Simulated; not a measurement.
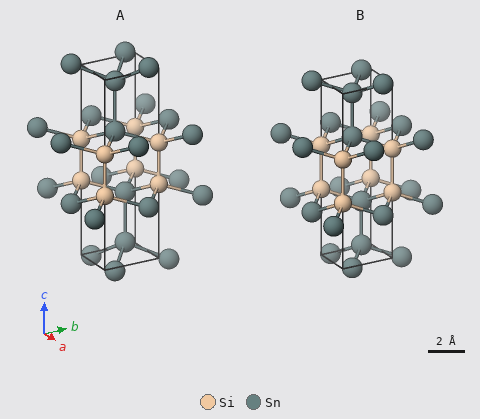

Two geometries of crystalline SiSn2 (a generated structure, set up in P-3m1) (coarse preliminary run), drawn at one scale. One is the start of a relaxation, the other its converged end. Style: ball-and-stick. Shown: the cell of the calculation, slightly off an axis.

These are results of DFT PBE, scalar-relativistic, plane waves, PAW, not measurements. (plane-wave cutoff 420 eV; k-point mesh 6 × 6 × 2; occupations gaussian; smearing width 0.1 eV; no spin polarisation; cell and atoms relaxed; force threshold 0.04 eV/Å; at most 70 steps)

Which one is relaxed?

Structure A is the relaxed one. The energy falls by 543 meV per atom in 3 accepted moves (5 points after the start). The largest force component goes from 2.7 to 0.03 eV/Å. The pressure goes from 24.32 to 0.10 GPa. The line search rejected the trial step at point 3 of the run, counted from 0. The SCF was repeated once at an unchanged geometry on a basis and grid sized afresh for the cell, which shifted the energy by 2.3 meV per atom at most. The largest moves relative to the cell, 0.27 Å, are those of Sn atoms. Largest moves by element: Sn 0.27 Å, Si 0.17 Å. The drawn cell changes as follows: a = b 4.067 → 4.434 Å (+9.0 %), c 9.962 → 10.820 Å (+8.6 %); the volume changes by +29.1 %. Some distances before and after: Sn–Sn 2.490 → 2.865 Å, Sn–Sn 2.490 → 2.795 Å, Si–Sn 2.490 → 2.682 Å, Si–Si 2.490 → 2.368 Å. Among the angles between lasting bonds that change: Sn–Sn–Sn 109.5° → 105.0°, Sn–Sn–Sn 109.5° → 113.6°, Si–Si–Sn 109.5° → 107.4°. The space group stays P-3m1 (No. 164).

The PBE cell relaxation behind this (6 atoms in its input) took 36 s on one thread of Intel Xeon at 2.7 GHz, with a peak memory of 0.47 GiB. The command was `dft run input.yaml --threads 1 --pin off --max-ram 2560MiB --backend cpu --events-out ev --progress --plain --runs-dir out`. The host was shared with other jobs. The program was a development build.
